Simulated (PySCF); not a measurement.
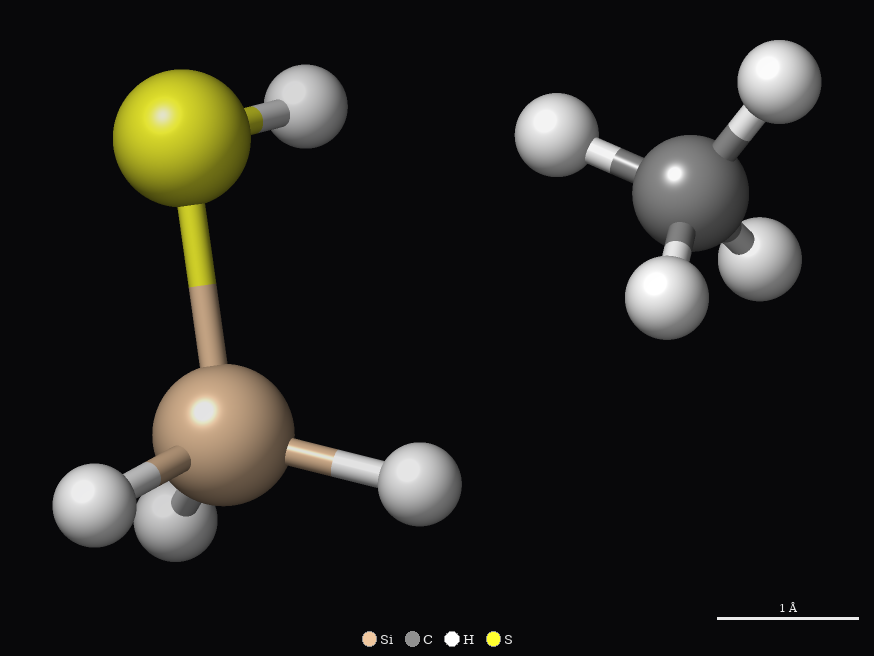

A ball-and-stick model of a molecule.

The computed structure is the end point of a PBE0-D4/def2-TZVP optimisation. No frequency run is at hand to confirm it as a minimum.

### Which formula does it have?

CH8SSi, 11 atoms: 1 carbon, 8 hydrogen, 1 sulfur and 1 silicon. Judged by distances it falls into 2 fragments: H4SSi, CH4.

### Count the bonded pairs by element.

4 C–H, 3 Si–H, 1 S–Si, 1 S–H. Sticks follow a distance rule.

### Give the symmetry (Schoenflies symbol).

C1.

Time and hardware: the PBE0-D4/def2-TZVP run behind this (11 atoms in its input) took 3.7 min (wall time) on 4 threads of Arm Neoverse V2. The host was shared with other jobs.
